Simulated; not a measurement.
**Geometry relaxation, with input and output: C2H8InN**

C2H8InN, computed with RHF/def2-SVP.

The input holds or restrains some coordinates. It belongs to a series of runs on one base structure; here: pulled along the bonds that form and break, towards end B. Figures and captions count atoms from 1; the log counts them from 0 in places.

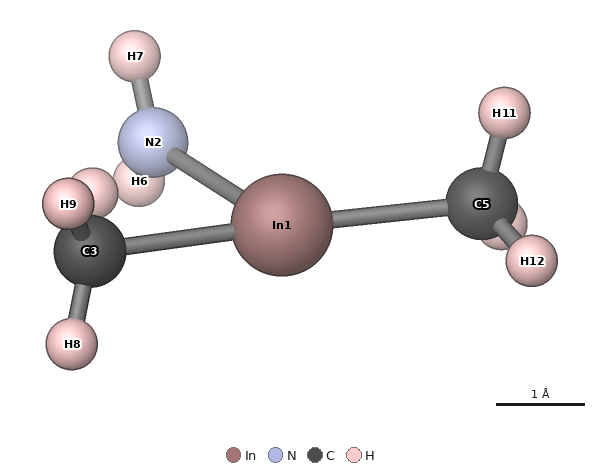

The starting structure (ball-and-stick view, seen at a tilt; atoms are numbered from 1 in the order of the input). Sticks mark near contacts. Bond lengths as drawn: C–H 1.09 Å, C–In 2.26 to 2.32 Å, H–N 1.02 Å and In–N 2.49 Å.

### Input
```yaml
crystal:
  periodic: [false, false, false]
  atoms:
    - { symbol: In, position_ang: [-0.2639, -0.1193, -0.5947] }
    - { symbol: "N", position_ang: [0.9728, 0.1144, 1.5524] }
    - { symbol: C, position_ang: [1.7655, -1.1179, -0.6594] }
    - { symbol: H, position_ang: [1.6602, -0.5902, 0.6307] }
    - { symbol: C, position_ang: [-2.355, 0.8715, -0.7172] }
    - { symbol: H, position_ang: [0.7688, -0.4248, 2.389] }
    - { symbol: H, position_ang: [1.4489, 0.9542, 1.8682] }
    - { symbol: H, position_ang: [1.6505, -2.1731, -0.9022] }
    - { symbol: H, position_ang: [2.3824, -0.6211, -1.4083] }
    - { symbol: H, position_ang: [-2.8813, 0.6476, 0.2096] }
    - { symbol: H, position_ang: [-2.2168, 1.9489, -0.8007] }
    - { symbol: H, position_ang: [-2.9319, 0.5097, -1.5673] }
basis:
  gaussian: { orbitals: def2-SVP }
hamiltonian:
  xc: hf
relax:
  f_tol: 0.15
  max_steps: 25
  restrain:
    - { distance: [3, 1], at: 1.02, k: 30.0 }
    - { distance: [0, 1], at: 3.43, k: 30.0 }
    - { distance: [3, 2], at: 2.37, k: 30.0 }
```

Launched with:
```bash
dft run input.yaml --threads 2 --pin off --max-ram 3072MiB --backend cpu --events-out ev --progress --plain --runs-dir out
```

### The program's output
```
The last accepted step is kept in [file] (removed where the run ends without a failure and the disk answers)
Engine: dft, x86_64-unknown-linux-gnu
Functional definition: HF
  exchange = exact_x
  correlation = 0
1296 factors; integrals over basis functions are off by at most 4.5e-4 eV
mean field evaluation 1: about -8806.6053 eV, gradient 4.2e1 eV
mean field evaluation 2: about -8806.6875 eV, gradient 4.1e1 eV
mean field evaluation 4: about -8811.3483 eV, gradient 3.5e0 eV
mean field evaluation 8: about -8811.4176 eV, gradient 1.0e-1 eV
mean field -8811.41774535 eV, -323.8136295482 hartree, gradient 2.3e-5 eV, S^2 0.000000; 0 other end points of the search recorded, 0 dependent functions left out
the calculation of the forces begins
reference -8811.41774535 eV, -323.8136295482 hartree; 24, 24 occupied and 84, 84 virtual orbitals, 1296 factors
relax step   1: F+E_penalty+E_count = -8811.41774535 eV  Δ(F+E_penalty+E_count) = +0.000e0 eV  max|allowed force component| = 1.179e0 eV/Å  E_restraint = 29.08388893 eV  max|allowed force component, restraints' pulls added| = 3.302e1 eV/Å  Δτ_max = 0.0000 Å  (36 SCF iters, accepted)
  distance H 3 - N 1 = 1.3485 Å
  distance In 0 - N 1 = 2.4888 Å
  distance H 3 - C 2 = 1.3978 Å
these checks for a lower state are left out or cut short: starts, cluster_reference, orbital_swaps, neighbouring_geometries, increment
1296 factors; integrals over basis functions are off by at most 4.0e-4 eV
mean field evaluation 16: about -8811.0950 eV, gradient 1.1e-2 eV
mean field -8811.09497813 eV, -323.8017680716 hartree, gradient 8.6e-5 eV, S^2 0.000000; 0 other end points of the search recorded, 0 dependent functions left out
[... from here on the field's lines of each further geometry are left out, up to the last ...]
relax step   2: F+E_penalty+E_count = -8811.09497813 eV  Δ(F+E_penalty+E_count) = +3.228e-1 eV  max|allowed force component| = 4.202e0 eV/Å  E_restraint = 12.34215005 eV  max|allowed force component, restraints' pulls added| = 2.380e1 eV/Å  Δτ_max = 0.1972 Å  (38 SCF iters, accepted)
relax step   3: F+E_penalty+E_count = -8811.13423228 eV  Δ(F+E_penalty+E_count) = -3.925e-2 eV  max|allowed force component| = 2.435e0 eV/Å  E_restraint = 4.06718517 eV  max|allowed force component, restraints' pulls added| = 1.000e1 eV/Å  Δτ_max = 0.1949 Å  (38 SCF iters, accepted)
relax step   4: F+E_penalty+E_count = -8811.26936631 eV  Δ(F+E_penalty+E_count) = -1.351e-1 eV  max|allowed force component| = 2.266e0 eV/Å  E_restraint = 0.32151462 eV  max|allowed force component, restraints' pulls added| = 2.923e0 eV/Å  Δτ_max = 0.1946 Å  (39 SCF iters, accepted)
relax step   5: F+E_penalty+E_count = -8811.84139403 eV  Δ(F+E_penalty+E_count) = -5.720e-1 eV  max|allowed force component| = 1.424e0 eV/Å  E_restraint = 0.01037797 eV  max|allowed force component, restraints' pulls added| = 2.116e0 eV/Å  Δτ_max = 0.1939 Å  (37 SCF iters, accepted)
relax step   6: F+E_penalty+E_count = -8812.09595041 eV  Δ(F+E_penalty+E_count) = -2.546e-1 eV  max|allowed force component| = 9.173e-1 eV/Å  E_restraint = 0.00366319 eV  max|allowed force component, restraints' pulls added| = 1.014e0 eV/Å  Δτ_max = 0.2000 Å  (38 SCF iters, accepted)
relax step   7: F+E_penalty+E_count = -8812.12574870 eV  Δ(F+E_penalty+E_count) = -2.980e-2 eV  max|allowed force component| = 6.884e-1 eV/Å  E_restraint = 0.00327506 eV  max|allowed force component, restraints' pulls added| = 6.959e-1 eV/Å  Δτ_max = 0.0476 Å  (37 SCF iters, accepted)
relax step   8: F+E_penalty+E_count = -8812.14015025 eV  Δ(F+E_penalty+E_count) = -1.440e-2 eV  max|allowed force component| = 6.304e-1 eV/Å  E_restraint = 0.00130154 eV  max|allowed force component, restraints' pulls added| = 5.548e-1 eV/Å  Δτ_max = 0.2000 Å  (36 SCF iters, accepted)
relax step   9: F+E_penalty+E_count = -8812.15748923 eV  Δ(F+E_penalty+E_count) = -1.734e-2 eV  max|allowed force component| = 3.890e-1 eV/Å  E_restraint = 0.00132773 eV  max|allowed force component, restraints' pulls added| = 3.518e-1 eV/Å  Δτ_max = 0.0864 Å  (36 SCF iters, accepted)
relax step  10: F+E_penalty+E_count = -8812.19137355 eV  Δ(F+E_penalty+E_count) = -3.388e-2 eV  max|allowed force component| = 3.548e-1 eV/Å  E_restraint = 0.00155280 eV  max|allowed force component, restraints' pulls added| = 2.008e-1 eV/Å  Δτ_max = 0.2000 Å  (35 SCF iters, accepted)
relax step  11: F+E_penalty+E_count = -8812.21300735 eV  Δ(F+E_penalty+E_count) = -2.163e-2 eV  max|allowed force component| = 3.990e-1 eV/Å  E_restraint = 0.00157069 eV  max|allowed force component, restraints' pulls added| = 2.608e-1 eV/Å  Δτ_max = 0.1999 Å  (34 SCF iters, accepted)
relax step  12: F+E_penalty+E_count = -8812.20999808 eV  Δ(F+E_penalty+E_count) = +3.009e-3 eV  max|allowed force component| = 7.304e-1 eV/Å  E_restraint = 0.00423148 eV  max|allowed force component, restraints' pulls added| = 8.549e-1 eV/Å  Δτ_max = 0.1945 Å  (36 SCF iters, rejected (line search))
relax step  13: F+E_penalty+E_count = -8812.22703151 eV  Δ(F+E_penalty+E_count) = -1.402e-2 eV  max|allowed force component| = 3.812e-1 eV/Å  E_restraint = 0.00194611 eV  max|allowed force component, restraints' pulls added| = 1.456e-1 eV/Å  Δτ_max = 0.0972 Å  (36 SCF iters, accepted)
relax step  14: F+E_penalty+E_count = -8812.23745456 eV  Δ(F+E_penalty+E_count) = -1.042e-2 eV  max|allowed force component| = 3.796e-1 eV/Å  E_restraint = 0.00344044 eV  max|allowed force component, restraints' pulls added| = 2.497e-1 eV/Å  Δτ_max = 0.0974 Å  (36 SCF iters, accepted)
relax step  15: F+E_penalty+E_count = -8812.23865827 eV  Δ(F+E_penalty+E_count) = -1.204e-3 eV  max|allowed force component| = 4.135e-1 eV/Å  E_restraint = 0.00402243 eV  max|allowed force component, restraints' pulls added| = 2.112e-1 eV/Å  Δτ_max = 0.0681 Å  (37 SCF iters, accepted)
relax step  16: F+E_penalty+E_count = -8812.22906162 eV  Δ(F+E_penalty+E_count) = +9.597e-3 eV  max|allowed force component| = 3.562e-1 eV/Å  E_restraint = 0.00355463 eV  max|allowed force component, restraints' pulls added| = 2.393e-1 eV/Å  Δτ_max = 0.2000 Å  (37 SCF iters, rejected (line search))
the calculation of the forces begins
reference -8812.24403380 eV, -323.8439950885 hartree; 24, 24 occupied and 84, 84 virtual orbitals, 1296 factors
relax step  17: F+E_penalty+E_count = -8812.24403380 eV  Δ(F+E_penalty+E_count) = -5.376e-3 eV  max|allowed force component| = 3.735e-1 eV/Å  E_restraint = 0.00334886 eV  max|allowed force component, restraints' pulls added| = 8.732e-2 eV/Å  Δτ_max = 0.0983 Å  (36 SCF iters, accepted)
  distance H 3 - N 1 = 1.0153 Å
  distance In 0 - N 1 = 3.4190 Å
  distance H 3 - C 2 = 2.3789 Å
1296 factors; integrals over basis functions are off by at most 6.0e-4 eV
mean field evaluation 128: about -8807.0797 eV, gradient 4.3e1 eV
```

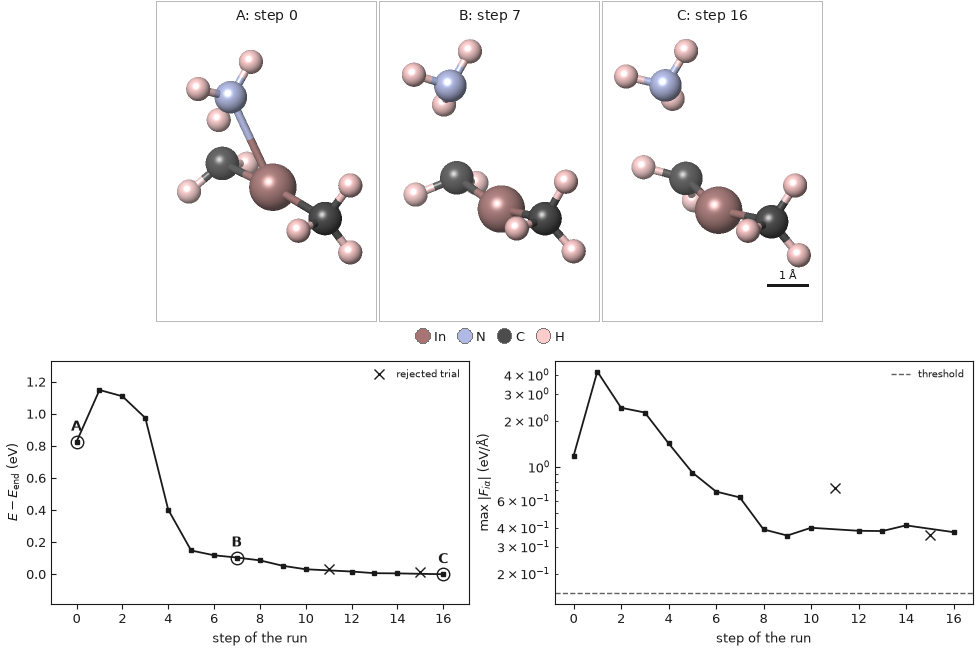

Frames of the restrained relaxation (ball-and-stick view, seen at a tilt) above the curves, on which the letters mark them (the first geometry is step 0 here and step 1 in the log).

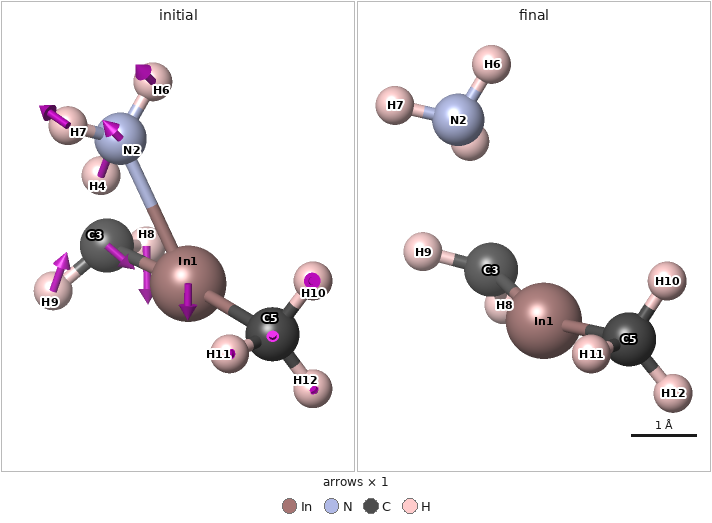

Before (left) and after (right) the restrained relaxation, at one scale (ball-and-stick view, seen at a tilt). The pink arrows give the displacements, at true length. After 16 geometry steps the energy has fallen by 0.826 eV. The largest force component goes from 1.2 to 0.37 eV/Å. The line search rejected the trial steps at points 11, 15 (counted from 0) and went back. The largest move after the best rigid fit is that of H8, 0.91 Å. Largest moves by element: H 0.91 Å, In 0.58 Å, C 0.57 Å, N 0.44 Å. Among the contacts that change: In1–N2 2.489 → 3.419 Å, N2–H4 1.349 → 1.015 Å, In1–C3 2.263 → 2.022 Å, In1–C5 2.317 → 2.160 Å. New bonds form: N2–H4 (1.35 → 1.02 Å). Among the angles that change: C3–In1–C5 175.3° → 160.7°, In1–C3–H9 109.0° → 116.0°, In1–C3–H8 109.8° → 115.8°. (Atoms are counted from 1 in the order of the input.)

```
mean field -8812.24403380 eV, -323.8439950885 hartree, gradient 2.8e-5 eV, S^2 0.000000; 1 other end points of the search recorded, 0 dependent functions left out
the calculation of the forces begins
reference -8812.24403380 eV, -323.8439950885 hartree; 24, 24 occupied and 84, 84 virtual orbitals, 1296 factors
Total energy: -8812.24403380 eV, -323.8439950885 hartree
Atom 0 at    -0.327640    -0.080335    -1.170589 Å, force     0.173138     0.072609     0.288710 eV/Å
Atom 1 at     1.200623     0.337626     1.859108 Å, force    -0.114548    -0.202184    -0.373520 eV/Å
Atom 2 at     1.310312    -1.248543    -0.970550 Å, force     0.075859    -0.156743    -0.323548 eV/Å
Atom 3 at     1.412535    -0.463692     1.272817 Å, force    -0.025627     0.212017     0.329694 eV/Å
Atom 4 at    -2.302988     0.733270    -0.852791 Å, force    -0.008007    -0.034249    -0.023985 eV/Å
Atom 5 at     0.878003    -0.011800     2.745152 Å, force     0.012054     0.024040    -0.000891 eV/Å
Atom 6 at     2.059574     0.832820     2.023612 Å, force     0.010743     0.022858     0.031365 eV/Å
Atom 7 at     1.456263    -2.000034    -1.749391 Å, force    -0.028167     0.036112     0.048781 eV/Å
Atom 8 at     2.246569    -0.727942    -0.756939 Å, force    -0.076156     0.003055     0.008177 eV/Å
Atom 9 at    -2.705680     0.384312     0.098409 Å, force    -0.006706     0.014070    -0.003718 eV/Å
Atom 10 at    -2.256554     1.822677    -0.841197 Å, force    -0.001907    -0.003184     0.006105 eV/Å
Atom 11 at    -2.970816     0.421542    -1.657541 Å, force    -0.010676     0.011597     0.012829 eV/Å
Dipole moment:    -0.340411     0.239280     0.098749 e Å
```

### Trajectory as extended XYZ (Å, eV, eV/Å), 9 of the 17 frames kept, from step=1 to step=17
```
12
Properties=species:S:1:pos:R:3:forces:R:3 step=1 energy=-8811.41775
In   -0.2639   -0.1193   -0.5947    0.0807   0.3118   0.6813
N     0.9728    0.1144    1.5524   -0.4677   0.1204  -0.1491
C     1.7655   -1.1179   -0.6594   -1.0514   0.6221   0.3386
H     1.6602   -0.5902    0.6307    0.3166  -0.3921  -0.6346
C    -2.3550    0.8715   -0.7172    1.1793  -0.5494   0.2199
H     0.7688   -0.4248    2.3890   -0.0709   0.2432  -0.2350
H     1.4489    0.9542    1.8682   -0.2806  -0.1779  -0.0858
H     1.6505   -2.1731   -0.9022    0.1113  -0.1486  -0.0278
H     2.3824   -0.6211   -1.4083    0.1231  -0.0278  -0.1027
H    -2.8813    0.6476    0.2096   -0.0515   0.0260   0.0220
H    -2.2168    1.9489   -0.8007    0.0068   0.0425   0.0066
H    -2.9319    0.5097   -1.5673    0.1044  -0.0702  -0.0334
12
Properties=species:S:1:pos:R:3:forces:R:3 step=3 energy=-8811.13423
In   -0.4090   -0.1634   -0.8955    2.0305  -0.9366  -0.1046
N     1.1432    0.0919    1.7150   -1.1901  -0.2322  -1.9475
C     1.7277   -1.1824   -0.8870   -2.4348   2.1218   2.2046
H     1.6130   -0.4340    0.9817    0.2215   0.0792   0.2251
C    -2.3455    0.8666   -0.7158    0.1824  -0.0890   0.0865
H     0.7675   -0.4402    2.4424   -0.0957  -0.4014   1.3095
H     1.4747    0.9916    1.9014    0.6189   0.9044   0.7328
H     1.6518   -2.2208   -0.9320   -0.0783  -1.8338  -0.9926
H     2.4059   -0.6155   -1.4523    0.8095   0.3442  -1.5529
H    -2.8809    0.6477    0.2092    0.0283  -0.0187  -0.0021
H    -2.2167    1.9480   -0.8006   -0.0025  -0.0238  -0.0068
H    -2.9314    0.5103   -1.5663   -0.0896   0.0860   0.0479
12
Properties=species:S:1:pos:R:3:forces:R:3 step=5 energy=-8811.84139
In   -0.3207   -0.2990   -1.1946   -0.9327   0.6459   0.6378
N     1.1076    0.1742    1.8979    0.5647  -0.1563  -1.4243
C     1.5279   -1.1353   -0.9973    0.0776  -0.1504  -0.3118
H     1.7087   -0.3790    1.2479   -0.9868   0.9495   1.0482
C    -2.2565    0.7971   -0.7740    0.0395  -0.2452  -0.4382
H     0.7774   -0.3954    2.6627    0.5184   0.6618   0.1229
H     1.5144    1.0911    2.1053   -0.3478  -1.2519   0.4247
H     1.5147   -2.2247   -1.1246    0.2060   0.2170  -0.1789
H     2.2635   -0.6215   -1.6293   -0.0130  -0.3552   0.0339
H    -2.7345    0.5743    0.1876    0.3709  -0.2043  -0.0971
H    -2.1282    1.8847   -0.8135    0.2457  -0.1466  -0.0440
H    -2.9742    0.5334   -1.5681    0.2574   0.0357   0.2268
12
Properties=species:S:1:pos:R:3:forces:R:3 step=7 energy=-8812.12575
In   -0.3366   -0.2915   -1.1823   -0.3379   0.2566   0.1387
N     1.0029    0.2370    1.9261    0.0575  -0.1545  -0.6884
C     1.5038   -1.1413   -1.0252    0.1111  -0.2023  -0.2982
H     1.5018   -0.2883    1.1998   -0.2825   0.3685   0.5953
C    -2.2132    0.7688   -0.7996   -0.0862  -0.0522  -0.0229
H     0.8717   -0.3586    2.7258    0.1571   0.1333   0.0454
H     1.5492    1.0440    2.1857   -0.0337  -0.2668   0.1143
H     1.4954   -2.2224   -1.2046    0.0503   0.1338   0.0151
H     2.2536   -0.6481   -1.6543   -0.0516  -0.0842   0.0770
H    -2.6006    0.5086    0.1899    0.0950   0.0024  -0.0720
H    -2.0419    1.8492   -0.8167    0.0794  -0.0804   0.0126
H    -2.9858    0.5425   -1.5445    0.2415  -0.0543   0.0830
12
Properties=species:S:1:pos:R:3:forces:R:3 step=9 energy=-8812.15749
In   -0.3635   -0.2722   -1.2076    0.3177  -0.0535   0.0633
N     1.0012    0.3128    1.8771    0.2796  -0.0467   0.0138
C     1.4503   -1.1885   -1.0204    0.2090  -0.2334  -0.3890
H     1.4158   -0.3166    1.1904   -0.0953   0.2600   0.3275
C    -2.2185    0.7460   -0.7849    0.0383   0.0031   0.0735
H     0.7737   -0.2442    2.6898    0.0414   0.1486  -0.1651
H     1.7153    0.9724    2.1686   -0.2847  -0.2724  -0.1236
H     1.5121   -2.2281   -1.3765   -0.1124   0.3346   0.0567
H     2.2938   -0.6009   -1.4207   -0.3142  -0.1357   0.1665
H    -2.5773    0.4796    0.2093   -0.0194   0.0084   0.0045
H    -2.0163    1.8188   -0.8016   -0.0467   0.0073   0.0065
H    -2.9864    0.5208   -1.5233   -0.0133  -0.0204  -0.0345
12
Properties=species:S:1:pos:R:3:forces:R:3 step=11 energy=-8812.21301
In   -0.3380   -0.1994   -1.2189    0.1511   0.0130   0.2542
N     1.0932    0.3660    1.8396   -0.0138  -0.2282  -0.2745
C     1.3741   -1.2740   -0.9950    0.1302  -0.0354  -0.3395
H     1.4516   -0.3244    1.1836   -0.0680   0.2102   0.3990
C    -2.2450    0.7300   -0.7968    0.0110   0.0521  -0.0083
H     0.7462   -0.1422    2.6385    0.0205   0.0623  -0.0976
H     1.8636    0.9260    2.1636   -0.0050   0.0012  -0.0353
H     1.4779   -2.1643   -1.6282    0.0071   0.2606   0.1132
H     2.2787   -0.6458   -1.0245   -0.2277  -0.2608   0.0093
H    -2.6189    0.4242    0.1806    0.0106  -0.0352  -0.0135
H    -2.0957    1.8121   -0.7829   -0.0290  -0.0272  -0.0121
H    -2.9874    0.4918   -1.5595    0.0131  -0.0125   0.0051
12
Properties=species:S:1:pos:R:3:forces:R:3 step=13 energy=-8812.22703
In   -0.3332   -0.1645   -1.2087    0.1092   0.0158   0.2453
N     1.1362    0.3722    1.8352   -0.0521  -0.2122  -0.3098
C     1.3477   -1.2771   -0.9884    0.1038  -0.0549  -0.2875
H     1.4682   -0.3448    1.1955   -0.0514   0.2038   0.3812
C    -2.2622    0.7275   -0.8113    0.0203   0.0471   0.0091
H     0.7492   -0.1049    2.6337    0.0282   0.0513  -0.0588
H     1.9287    0.8989    2.1614   -0.0101  -0.0004  -0.0268
H     1.4704   -2.1250   -1.6688   -0.0203   0.1435   0.0630
H     2.2631   -0.6754   -0.9332   -0.1139  -0.1456   0.0057
H    -2.6430    0.4013    0.1570    0.0021  -0.0194  -0.0140
H    -2.1366    1.8117   -0.7857   -0.0339  -0.0127  -0.0052
H    -2.9884    0.4801   -1.5864    0.0180  -0.0164  -0.0023
12
Properties=species:S:1:pos:R:3:forces:R:3 step=15 energy=-8812.23866
In   -0.3255   -0.0862   -1.1843    0.3549   0.0043   0.3143
N     1.1957    0.3566    1.8445   -0.1366  -0.1635  -0.4051
C     1.3074   -1.2585   -0.9807   -0.0521  -0.0755  -0.2432
H     1.4434   -0.4261    1.2455   -0.0361   0.2341   0.4135
C    -2.2742    0.7267   -0.8317   -0.2112   0.0957  -0.0091
H     0.7966   -0.0127    2.6901    0.0173  -0.0319  -0.0140
H     2.0363    0.8448    2.0974    0.0413   0.0114  -0.0107
H     1.4297   -2.0266   -1.7404    0.0351  -0.0952  -0.0625
H     2.2424   -0.7282   -0.8061    0.0607   0.0258   0.0266
H    -2.6786    0.3743    0.1176    0.0116  -0.0052  -0.0050
H    -2.2325    1.8169   -0.8141    0.0042  -0.0221  -0.0019
H    -2.9406    0.4189   -1.6377   -0.0890   0.0221  -0.0029
12
Properties=species:S:1:pos:R:3:forces:R:3 step=17 energy=-8812.24403
In   -0.3276   -0.0803   -1.1706    0.1731   0.0726   0.2887
N     1.2006    0.3376    1.8591   -0.1145  -0.2022  -0.3735
C     1.3103   -1.2485   -0.9706    0.0759  -0.1567  -0.3235
H     1.4125   -0.4637    1.2728   -0.0256   0.2120   0.3297
C    -2.3030    0.7333   -0.8528   -0.0080  -0.0342  -0.0240
H     0.8780   -0.0118    2.7452    0.0121   0.0240  -0.0009
H     2.0596    0.8328    2.0236    0.0107   0.0229   0.0314
H     1.4563   -2.0000   -1.7494   -0.0282   0.0361   0.0488
H     2.2466   -0.7279   -0.7569   -0.0762   0.0031   0.0082
H    -2.7057    0.3843    0.0984   -0.0067   0.0141  -0.0037
H    -2.2566    1.8227   -0.8412   -0.0019  -0.0032   0.0061
H    -2.9708    0.4215   -1.6575   -0.0107   0.0116   0.0128
```

### Summary

- outcome: converged under the restraints of the input
- total energy: −8812.2440 eV
- mean-field energy: −8812.2440 eV
- largest force (length of the vector) at the end, held atoms and coordinates included: 0.440 eV/Å
- hardware: 2 threads of AMD EPYC (Zen 5), 16 GiB of memory available, shared host
- wall time: 14 s (CPU time 25 s)
- peak memory: 0.26 GiB
